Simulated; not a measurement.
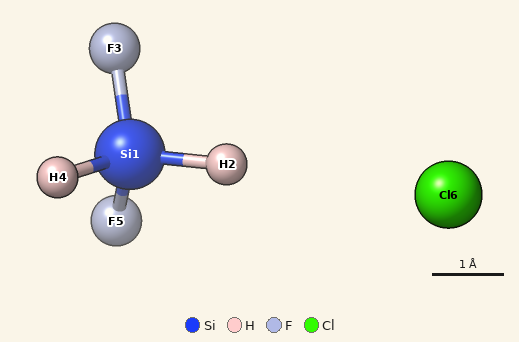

The starting structure (ball-and-stick view, seen at a tilt; atoms are numbered from 1 in the order of the input).

Nudged elastic band of SiH2ClF2

System: SiH2ClF2, multiplicity 2.
Method: UHF/def2-SVP.

It belongs to a series of runs on one base structure; here: band between the two ends. Figures and captions count atoms from 1; the log counts them from 0 in places.

Input:
```yaml
crystal:
  periodic: [false, false, false]
  atoms:
    - { symbol: Si, position_ang: [-0.008675, 0.015633, -0.203797] }
    - { symbol: H, position_ang: [0.034416, -0.059222, 1.256512] }
    - { symbol: F, position_ang: [1.486869, -0.004014, -0.76441] }
    - { symbol: H, position_ang: [-0.692088, 1.199428, -0.727029] }
    - { symbol: F, position_ang: [-0.73937, -1.28932, -0.764603] }
    - { symbol: Cl, position_ang: [-0.018353, 0.031494, 4.748127] }
magnetization:
  spin_polarized: true
  initial_magnetization: 1
basis:
  gaussian: { orbitals: def2-SVP }
hamiltonian:
  xc: hf
neb:
  order_check: false
  images: 9
  f_tol: 0.05
  max_iterations: 50
  spring: { min: 2.0, max: 10.0 }
  final_atoms:
    - { symbol: Si, position_ang: [0.10227989, -0.177877, -0.55844248] }
    - { symbol: H, position_ang: [0.31538541, -0.54921186, 3.8916407] }
    - { symbol: F, position_ang: [1.37661202, 0.18440928, -1.46286681] }
    - { symbol: H, position_ang: [-0.61835365, 1.07051161, -0.24551588] }
    - { symbol: F, position_ang: [-0.84689557, -1.09800629, -1.46707579] }
    - { symbol: Cl, position_ang: [-0.2662291, 0.46417325, 3.38706024] }
  initial_path:
    images:
      - { positions_ang: [[-0.008675, 0.015633, -0.203797], [0.034416, -0.059222, 1.256512], [1.486869, -0.004014, -0.76441], [-0.692088, 1.199428, -0.727029], [-0.73937, -1.28932, -0.764603], [-0.018353, 0.031494, 4.748127]] }
      - { positions_ang: [[-0.00700454, 0.01261688, -0.16303308], [0.02765498, -0.047587, 1.34721392], [1.48925279, -0.00300155, -0.71758714], [-0.69132799, 1.19802367, -0.67856067], [-0.74139837, -1.29072642, -0.71773874], [-0.01437787, 0.02467341, 4.47450572]] }
      - { positions_ang: [[-0.00533409, 0.00960076, -0.12226917], [0.02089395, -0.03595199, 1.43791583], [1.49163659, -0.0019891, -0.67076429], [-0.69056797, 1.19661934, -0.63009234], [-0.74342673, -1.29213283, -0.67087448], [-0.01040274, 0.01785282, 4.20088444]] }
      - { positions_ang: [[-0.00366363, 0.00658464, -0.08150525], [0.01413293, -0.02431699, 1.52861775], [1.49402038, -0.00097665, -0.62394143], [-0.68980796, 1.19521501, -0.58162401], [-0.7454551, -1.29353925, -0.62401022], [-0.00642762, 0.01103223, 3.92726316]] }
      - { positions_ang: [[-0.00199317, 0.00356852, -0.04074133], [0.0073719, -0.01268198, 1.61931967], [1.49640418, 3.58e-05, -0.57711858], [-0.68904795, 1.19381068, -0.53315567], [-0.74748347, -1.29494567, -0.57714596], [-0.00245249, 0.00421164, 3.65364188]] }
      - { positions_ang: [[-0.00032272, 0.0005524, 2.258e-05], [0.00061088, -0.00104698, 1.71002158], [1.49878797, 0.00104825, -0.53029572], [-0.68828793, 1.19240635, -0.48468734], [-0.74951184, -1.29635208, -0.5302817], [0.00152264, -0.00260895, 3.3800206]] }
      - { positions_ang: [[0.0201978, -0.03513348, -0.11167043], [0.06356579, -0.11067995, 2.14634541], [1.47435278, 0.03772046, -0.71680994], [-0.67430108, 1.1680274, -0.43685305], [-0.76898858, -1.25668292, -0.71764052], [-0.05202771, 0.09074749, 3.38142853]] }
      - { positions_ang: [[0.04071833, -0.07081936, -0.22336344], [0.12652069, -0.22031293, 2.58266923], [1.44991759, 0.07439266, -0.90332416], [-0.66031422, 1.14364846, -0.38901876], [-0.78846533, -1.21701376, -0.90499934], [-0.10557806, 0.18410393, 3.38283646]] }
      - { positions_ang: [[0.06123885, -0.10650524, -0.33505645], [0.1894756, -0.3299459, 3.01899306], [1.4254824, 0.11106487, -1.08983837], [-0.64632737, 1.11926951, -0.34118446], [-0.80794208, -1.17734461, -1.09235815], [-0.1591284, 0.27746037, 3.38424438]] }
      - { positions_ang: [[0.08175937, -0.14219112, -0.44674946], [0.2524305, -0.43957888, 3.45531688], [1.40104721, 0.14773708, -1.27635259], [-0.63234051, 1.09489056, -0.29335017], [-0.82741882, -1.13767545, -1.27971697], [-0.21267875, 0.37081681, 3.38565231]] }
      - { positions_ang: [[0.10227989, -0.177877, -0.55844248], [0.31538541, -0.54921186, 3.8916407], [1.37661202, 0.18440928, -1.46286681], [-0.61835365, 1.07051161, -0.24551588], [-0.84689557, -1.09800629, -1.46707579], [-0.2662291, 0.46417325, 3.38706024]] }
```

Run as:
```bash
dft run input.yaml --threads 1 --pin off --max-ram 2048MiB --backend cpu --events-out ev --progress --plain --runs-dir out
```

The program's output:
```
Engine: dft, x86_64-unknown-linux-gnu
Functional definition: HF
  exchange = exact_x
  correlation = 0
717 factors; integrals over basis functions are off by at most 5.0e-4 eV
mean field evaluation 1: about -25797.0325 eV, gradient 2.4e1 eV
mean field evaluation 2: about -25797.0423 eV, gradient 2.4e1 eV
mean field evaluation 4: about -25800.6159 eV, gradient 2.3e0 eV
mean field evaluation 8: about -25800.6746 eV, gradient 6.0e-2 eV
mean field evaluation 16: about -25800.6728 eV, gradient 6.6e-3 eV
mean field evaluation 32: about -25800.6890 eV, gradient 5.0e-4 eV
mean field evaluation 64: about -25800.6892 eV, gradient 9.3e-2 eV
mean field evaluation 96: about -25800.6890 eV, gradient 2.0e-3 eV
mean field evaluation 128: about -25800.6879 eV, gradient 8.9e-3 eV
mean field evaluation 160: about -25800.6892 eV, gradient 1.4e-2 eV
mean field evaluation 192: about -25800.6728 eV, gradient 1.2e-2 eV
mean field evaluation 224: about -25800.6890 eV, gradient 1.5e-2 eV
mean field -25800.68942623 eV, -948.1578480785 hartree, gradient 7.5e-10 eV, S^2 0.755447; 3 other end points of the search recorded, 0 dependent functions left out
the calculation of the forces begins
reference -25800.68942623 eV, -948.1578480785 hartree; 26, 25 occupied and 48, 49 virtual orbitals, 717 factors
719 factors; integrals over basis functions are off by at most 5.7e-4 eV
mean field -25800.38962727 eV, -948.1468306699 hartree, gradient 8.9e-5 eV, S^2 0.753391; 0 other end points of the search recorded, 0 dependent functions left out
[... from here on the field's lines of each further geometry are left out, up to the last ...]
NEB iter   1: max|band force component| = 5.879e1 eV/Å  barrier→ = 12.0027 eV  barrier← = 11.7029 eV  Δτ_max = 0.2000 Å  (2110 SCF iters)
NEB iter   2: max|band force component| = 6.354e0 eV/Å  barrier→ = 1.2380 eV  barrier← = 0.9382 eV  Δτ_max = 0.2000 Å  (574 SCF iters)
NEB iter   3: max|band force component| = 3.636e0 eV/Å  barrier→ = 1.0724 eV  barrier← = 0.7726 eV  Δτ_max = 0.2000 Å  (691 SCF iters)
NEB iter   4: max|band force component| = 4.350e0 eV/Å  barrier→ = 0.9001 eV  barrier← = 0.6003 eV  Δτ_max = 0.1001 Å  (468 SCF iters)
NEB iter   5: max|band force component| = 6.940e-1 eV/Å  barrier→ = 0.8478 eV  barrier← = 0.5480 eV  Δτ_max = 0.2000 Å  (437 SCF iters)
NEB iter   6: max|band force component| = 9.690e-1 eV/Å  barrier→ = 0.8424 eV  barrier← = 0.5426 eV  CI = image 3  Δτ_max = 0.1803 Å  (429 SCF iters)
NEB iter   7: max|band force component| = 8.750e-1 eV/Å  barrier→ = 0.9023 eV  barrier← = 0.6025 eV  CI = image 3  Δτ_max = 0.1015 Å  (374 SCF iters)
NEB iter   8: max|band force component| = 2.727e-1 eV/Å  barrier→ = 0.8661 eV  barrier← = 0.5663 eV  CI = image 3  Δτ_max = 0.0436 Å  (370 SCF iters)
NEB iter   9: max|band force component| = 1.244e-1 eV/Å  barrier→ = 0.8705 eV  barrier← = 0.5707 eV  CI = image 3  Δτ_max = 0.0205 Å  (394 SCF iters)
NEB iter  10: max|band force component| = 6.918e-2 eV/Å  barrier→ = 0.8697 eV  barrier← = 0.5699 eV  CI = image 3  Δτ_max = 0.0067 Å  (356 SCF iters)
NEB iter  11: max|band force component| = 6.083e-2 eV/Å  barrier→ = 0.8695 eV  barrier← = 0.5697 eV  CI = image 3  Δτ_max = 0.0052 Å  (333 SCF iters)
the calculation of the forces begins
reference -25800.37213510 eV, -948.1461878445 hartree; 26, 25 occupied and 48, 49 virtual orbitals, 723 factors
719 factors; integrals over basis functions are off by at most 1.5e-3 eV
mean field -25799.82027873 eV, -948.1259074971 hartree, gradient 1.5e-5 eV, S^2 0.778098; 1 other end points of the search recorded, 0 dependent functions left out
the calculation of the forces begins
reference -25799.82027873 eV, -948.1259074971 hartree; 26, 25 occupied and 48, 49 virtual orbitals, 719 factors
NEB iter  12: max|band force component| = 2.379e-2 eV/Å  barrier→ = 0.8691 eV  barrier← = 0.5693 eV  CI = image 3  Δτ_max = 0.0000 Å  (994 SCF iters)
```

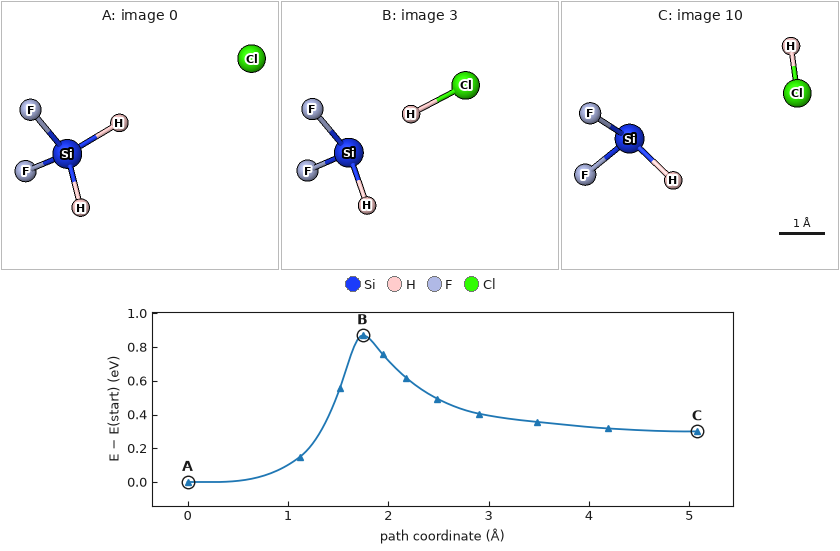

Images of the last band (counted from 0; ball-and-stick, seen at a tilt) above the energy along the path; the line is a cubic interpolation that uses the forces. The highest image is number 3, 0.869 eV above the start and 0.569 eV above the end (the climbing image); the end lies 0.300 eV above the start. The path is 5.08 Å long. The band converged in 12 iterations.

```
Total energy: -25799.82027873 eV, -948.1259074971 hartree
Atom 0 at    -0.008281     0.014914     0.011964 Å, force     0.000539    -0.000763    -0.000325 eV/Å
Atom 1 at     0.023234    -0.039987     1.781354 Å, force     0.000294    -0.000510    -0.022641 eV/Å
Atom 2 at     1.491539    -0.009689    -0.517714 Å, force     0.004672     0.007084     0.002870 eV/Å
Atom 3 at    -0.700264     1.213561    -0.465683 Å, force     0.003032    -0.005250     0.000720 eV/Å
Atom 4 at    -0.736814    -1.296213    -0.517939 Å, force    -0.008519    -0.000592     0.002834 eV/Å
Atom 5 at    -0.006615     0.011413     3.252818 Å, force    -0.000018     0.000030     0.016542 eV/Å
Dipole moment:    -0.159938     0.277079    -0.292038 e Å
this run last wrote the band of iteration 12 to [file]
```

The last band as extended XYZ (Å, eV, eV/Å):
```
6
Properties=species:S:1:pos:R:3:forces:R:3 image=0 energy=-25800.68943
Si   -0.0087    0.0156   -0.2038    0.0018  -0.0031   0.0275
H     0.0344   -0.0592    1.2565   -0.0022   0.0038  -0.0129
F     1.4869   -0.0040   -0.7644   -0.0026   0.0028  -0.0061
H    -0.6921    1.1994   -0.7270    0.0040  -0.0070  -0.0033
F    -0.7394   -1.2893   -0.7646   -0.0011   0.0036  -0.0061
Cl   -0.0184    0.0315    4.7481    0.0001  -0.0001   0.0010
6
Properties=species:S:1:pos:R:3:forces:R:3 image=1 energy=-25800.53967
Si   -0.0096    0.0172   -0.0082    0.0025  -0.0043  -0.0745
H     0.0371   -0.0639    1.4467    0.0114  -0.0197  -0.1709
F     1.4872   -0.0016   -0.5576    0.0049   0.0100  -0.0560
H    -0.6970    1.2079   -0.5029    0.0010  -0.0017  -0.0574
F    -0.7416   -1.2884   -0.5578   -0.0110   0.0008  -0.0560
Cl   -0.0132    0.0228    3.7247   -0.0087   0.0149   0.4147
6
Properties=species:S:1:pos:R:3:forces:R:3 image=2 energy=-25800.13117
Si   -0.0090    0.0161    0.0486   -0.0051   0.0092   0.3297
H     0.0264   -0.0454    1.5954    0.0230  -0.0396  -1.6549
F     1.4853   -0.0078   -0.5065   -0.0497   0.0114   0.1034
H    -0.6967    1.2074   -0.4566    0.0360  -0.0624   0.0708
F    -0.7353   -1.2899   -0.5067    0.0148   0.0485   0.1033
Cl   -0.0078    0.0135    3.3706   -0.0191   0.0328   1.0478
6
Properties=species:S:1:pos:R:3:forces:R:3 image=3 energy=-25799.82028
Si   -0.0083    0.0149    0.0120    0.0005  -0.0008  -0.0003
H     0.0232   -0.0400    1.7814    0.0003  -0.0005  -0.0226
F     1.4915   -0.0097   -0.5177    0.0047   0.0071   0.0029
H    -0.7003    1.2136   -0.4657    0.0030  -0.0053   0.0007
F    -0.7368   -1.2962   -0.5179   -0.0085  -0.0006   0.0028
Cl   -0.0066    0.0114    3.2528    0.0000   0.0000   0.0165
6
Properties=species:S:1:pos:R:3:forces:R:3 image=4 energy=-25799.93211
Si   -0.0077    0.0139   -0.0500   -0.0018   0.0033  -0.2171
H     0.0230   -0.0397    1.9506    0.0029  -0.0052   0.5849
F     1.4996   -0.0103   -0.5628    0.0327   0.0054  -0.1667
H    -0.7033    1.2188   -0.5115   -0.0110   0.0192  -0.1588
F    -0.7403   -1.3035   -0.5630   -0.0210  -0.0257  -0.1667
Cl   -0.0086    0.0148    3.2815   -0.0017   0.0030   0.1244
6
Properties=species:S:1:pos:R:3:forces:R:3 image=5 energy=-25800.07189
Si   -0.0065    0.0119   -0.1110   -0.0007   0.0020  -0.1212
H     0.0258   -0.0445    2.1063    0.0079  -0.0137   0.3342
F     1.5002   -0.0110   -0.6327    0.0097   0.0029  -0.1549
H    -0.7023    1.2172   -0.5806   -0.0017   0.0030  -0.1457
F    -0.7400   -1.3043   -0.6330   -0.0076  -0.0073  -0.1550
Cl   -0.0143    0.0248    3.3958   -0.0075   0.0130   0.2426
6
Properties=species:S:1:pos:R:3:forces:R:3 image=6 energy=-25800.19499
Si   -0.0105    0.0189   -0.1868   -0.0007   0.0012  -0.0762
H     0.0470   -0.0814    2.2911    0.0111  -0.0193   0.1856
F     1.4879    0.0055   -0.7380   -0.0024   0.0033  -0.0955
H    -0.7092    1.2291   -0.6472    0.0017  -0.0029  -0.0857
F    -0.7480   -1.2854   -0.7383   -0.0017   0.0037  -0.0955
Cl   -0.0044    0.0073    3.5639   -0.0080   0.0138   0.1673
6
Properties=species:S:1:pos:R:3:forces:R:3 image=7 energy=-25800.28502
Si   -0.0129    0.0230   -0.2935   -0.0002   0.0003  -0.0345
H     0.0903   -0.1566    2.5371    0.0123  -0.0213   0.0808
F     1.4758    0.0211   -0.8751   -0.0023   0.0018  -0.0430
H    -0.7148    1.2390   -0.7376   -0.0005   0.0008  -0.0343
F    -0.7555   -1.2671   -0.8755   -0.0003   0.0029  -0.0430
Cl   -0.0202    0.0345    3.7894   -0.0090   0.0156   0.0740
6
Properties=species:S:1:pos:R:3:forces:R:3 image=8 energy=-25800.33297
Si   -0.0116    0.0210   -0.3879    0.0005  -0.0010  -0.0113
H     0.2469   -0.4280    2.8697    0.0174  -0.0301   0.0371
F     1.4597    0.0443   -1.0180   -0.0020   0.0031  -0.0153
H    -0.7223    1.2526   -0.7752   -0.0005   0.0009  -0.0044
F    -0.7677   -1.2412   -1.0184   -0.0017   0.0033  -0.0153
Cl   -0.1421    0.2453    3.8746   -0.0137   0.0238   0.0092
6
Properties=species:S:1:pos:R:3:forces:R:3 image=9 energy=-25800.37214
Si    0.0118   -0.0197   -0.4446    0.0015  -0.0026  -0.0055
H     0.3734   -0.6478    3.3745    0.0075  -0.0130   0.0304
F     1.4356    0.0837   -1.1745   -0.0017   0.0029  -0.0080
H    -0.7178    1.2451   -0.6534    0.0007  -0.0013   0.0064
F    -0.7899   -1.2002   -1.1754   -0.0017   0.0030  -0.0081
Cl   -0.2503    0.4330    3.6182   -0.0063   0.0109  -0.0152
6
Properties=species:S:1:pos:R:3:forces:R:3 image=10 energy=-25800.38963
Si    0.1023   -0.1779   -0.5584   -0.0029   0.0046  -0.0124
H     0.3154   -0.5492    3.8916   -0.0098   0.0171  -0.0079
F     1.3766    0.1844   -1.4629   -0.0002   0.0015   0.0063
H    -0.6184    1.0705   -0.2455    0.0041  -0.0071  -0.0010
F    -0.8469   -1.0980   -1.4671   -0.0011   0.0010   0.0063
Cl   -0.2662    0.4642    3.3871    0.0099  -0.0172   0.0087
```

Results in brief:

- outcome: converged
- highest image above the start: 0.869 eV
- highest image above the end: 0.569 eV
- hardware: 1 thread of AMD EPYC (Zen 3), 32 GiB of memory available, shared host
- wall time: 4.5 min
- peak memory: 0.23 GiB

Remarks:

Whether the highest image is a saddle point, and of what order, was not checked.
